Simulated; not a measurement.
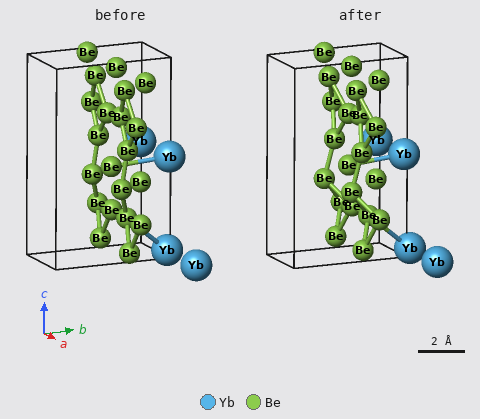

The structure of a crystal of YbBe₅ (a generated structure, set up in P1) (coarse preliminary run) before (left) and after (right) a relaxation, at one scale.

The picture is a ball-and-stick view of the cell of the calculation, repeated 2 × 1 × 1 with one cell outlined, seen slightly off an axis.

Theory: DFT PBE, scalar-relativistic, plane waves, PAW.

Input
```yaml
crystal:
  lattice:
    - [0.0327574695, 4.4948668501, 0.0295269876]
    - [0.1498044893, 0.0340733264, 5.2542813765]
    - [8.9790374965, 0.065514939, 0.2596327251]
  atoms:
    - { symbol: Yb, position: [1.0128736222, -0.0131389401, 0.50730161] }
    - { symbol: Yb, position: [-0.0172397916, -0.0220582788, 0.0396376103] }
    - { symbol: Be, position: [0.5034481069, 0.5156380751, 0.0908155968] }
    - { symbol: Be, position: [0.4832747574, 0.4991966184, 0.6020691749] }
    - { symbol: Be, position: [0.4233399353, 0.4632706741, 0.4056945944] }
    - { symbol: Be, position: [0.5465005725, 0.4546239671, 0.9082425456] }
    - { symbol: Be, position: [0.1977449012, 0.5678293833, 0.2393469012] }
    - { symbol: Be, position: [0.267644925, 0.4941435511, 0.753457781] }
    - { symbol: Be, position: [0.8144839995, 0.5343511624, 0.2541580764] }
    - { symbol: Be, position: [0.785387674, 0.4983159562, 0.736754752] }
    - { symbol: Be, position: [0.9889805373, 0.4840441941, 0.4853527195] }
    - { symbol: Be, position: [-0.0064392398, 0.5237836371, -0.0228313621] }
basis:
  ecutwfc: 420
kpoints:
  mp_grid: { grid: [6, 4, 4] }
hamiltonian:
  xc: pbe
scf:
  occupations: { method: gaussian, width: 0.2 }
  lower_state_search: "off"
output:
  forces: true
  stress: true
  eigenvalues: true
relax:
  adjacent_minimum: "off"
  f_tol: 0.025
  max_steps: 60
  cell: { stress_tol: 0.25 }
```

Run as
```bash
dft run input.yaml --threads 1 --pin off --max-ram 2560MiB --backend cpu --events-out ev --progress --plain --runs-dir out
```

Summarise the run.

Answer. The run was cut off at its time limit before the relaxation converged, so the last structure is only a point on the way. Over 2 geometry steps the energy falls by 261 meV per atom. The largest force component goes from 3.9 to 1.7 eV/Å. Pressure: 1.09 GPa at the start and 0.64 GPa at the end. The largest move relative to the cell is that of Be5, 0.37 Å along [1 −3 −1]. Largest moves by element: Be 0.37 Å, Yb 0.28 Å. The volume changes by −7.2 %, with a 4.495 → 4.247 Å (−5.5 %), b 5.257 → 5.183 Å (−1.4 %), c 8.983 → 8.953 Å (−0.3 %), α 86.7° → 86.8°, β 89.2° → 88.6°, γ 89.2° → 89.5°. Near-neighbour distances that change, for instance: Yb2–Be12 2.893 → 2.462 Å, Yb2–Be6 3.334 → 2.938 Å, Yb2–Be12 (another image) 2.483 → 2.827 Å, Be8–Be10 2.175 → 1.887 Å. Among the angles between lasting bonds that change: Be4–Be5–Be7 145.8° → 124.6°, Yb2–Be7–Be5 148.6° → 163.2°, Be3–Be7–Be5 96.9° → 85.2°. The space group stays P1 (No. 1).

Limits of the set-up: 4f states are treated without a Hubbard U.

Time and hardware: the PBE cell relaxation behind this (12 atoms in its input) was stopped at its time limit after 9 min of wall time on one thread of Arm Neoverse N1, with a peak memory of 0.71 GiB. The host was shared with other jobs. The program was a development build.
